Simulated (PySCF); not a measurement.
Input file:

```
{"job": {"kind": "nmr", "xc": "PBE0", "basis": "pcSseg-1"}, "charge": 0, "multiplicity": 1}
C     -1.208463    -1.319900     0.201695
C     -0.769583     0.090050     0.043729
C     -1.585708     1.246843     0.023849
N     -0.868771     2.325865    -0.120500
O      0.421502     1.934323    -0.199264
C      0.501854     0.592890    -0.103600
Si     2.225379    -0.147491    -0.168822
H     -1.416145    -1.535515     1.249932
H     -2.120060    -1.496634    -0.366102
H     -0.434000    -2.000059    -0.142480
H     -2.652127     1.312652     0.106970
H      3.000257     0.599675    -1.154612
H      2.084920    -1.552338    -0.557873
H      2.820267    -0.050834     1.164913
```

Launched as:

```sh
OMP_NUM_THREADS=1 python probes_run.py task.json out
```

Geometry: GFN2-xTB.

These are results of PBE0/pcSseg-1, SCF density, gas phase, non-relativistic (PySCF 2.14.0), not measurements.

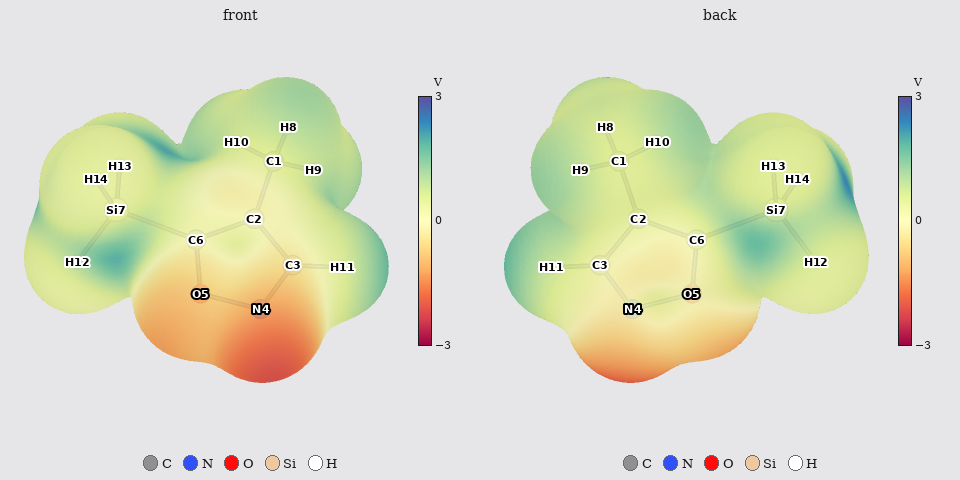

C$_{4}$H$_{7}$NOSi (SMILES Cc1cnoc1[SiH3]). The electrostatic potential painted on the density surface at 0.004 e/bohr³, seen from the front and from behind; red is negative and blue positive.

### Which sites attract a positive test charge, and which a negative one?

A positive charge is drawn to the negative regions and a negative charge to the positive ones. The most negative region (about −2.1 V) lies over N4, the most positive (about +2.1 V) over Si7. N4 is a likely acceptor of a hydrogen bond.

### What dipole moment does the calculation give?

Its dipole moment is 3.31 D.

The PBE0/pcSseg-1 NMR shielding run behind this (14 atoms in its input) took 43 s (wall time) on one thread of Arm Neoverse N1, with a peak memory of 0.73 GiB. The host was shared, so the time is rough.
